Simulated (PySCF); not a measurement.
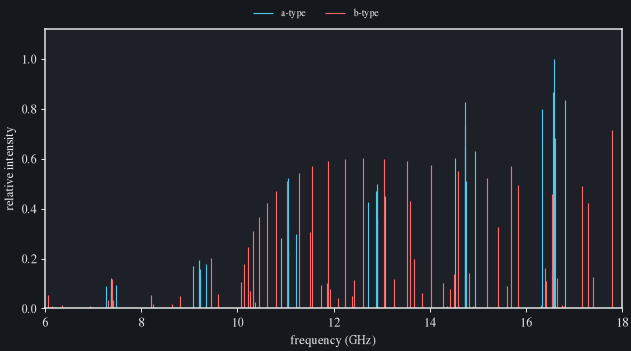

C₃H₈Si₂, SMILES C[SiH2]C#C[SiH3]. Simulated rotational absorption lines between 6 and 18 GHz at 10 K: rigid rotor with the equilibrium constants and dipole of one optimised conformer (PBE0-D3(BJ)/def2-SVP, PySCF 2.14.0), commonest isotopes; no centrifugal distortion, hyperfine structure, internal rotation or nuclear-spin weights; lines within 1 MHz of each other are summed. Lines of different type are drawn apart.

What are the rotational constants, and what kind of rotor is it?

Answer. Rotational constants A, B, C = 10.98, 0.9472, 0.8954 GHz; Ray's κ = −0.99, a near-prolate asymmetric top.

Which dipole components drive the lines?

Answer.
|μa|, |μb|, |μc| = 0.58, 0.70, 0.00 D; a-type lines carry 52 % of the intensity in this range.

Known limits of this run: coarse grid, loose stop and no frequency check, small forces are noise and the end may be a saddle.

The PBE0-D3(BJ)/def2-SVP geometry optimisation behind this (13 atoms in its input) took 31 s of wall time on one thread of Arm Neoverse V2, with a peak memory of 0.49 GiB. The host was shared with other jobs, which can slow a run.
